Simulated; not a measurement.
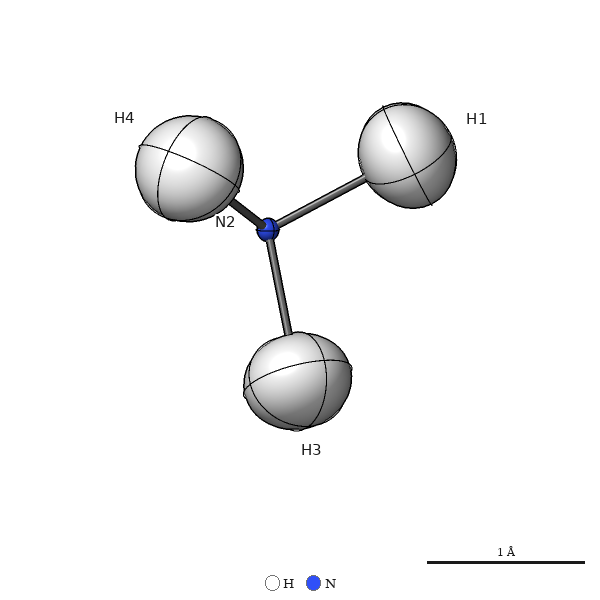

Displacement ellipsoids at the 50 % level, enlarged 3 times, from the internal vibrations of the free molecule (harmonic, no overall translation or rotation; no half-axis is drawn under 0.075 Å). Vibrations computed with RKS PBE0-D4/def2-TZVP. Temperature: 600 K.

List U_eq and the three principal root-mean-square amplitudes for each kind of atom.

```tsv
atom	U_eq (Å²)	rms amplitudes (Å)
H1, H3, H4	0.0054	0.066, 0.076, 0.079
N2	0.00012	0.008, 0.008, 0.015
```

Run time: the PBE0-D4/def2-TZVP vibrational analysis behind this (4 atoms in its input) took 1.3 s of wall time on 4 threads of Arm Neoverse V2. The host was shared with other jobs. The program was a development build.
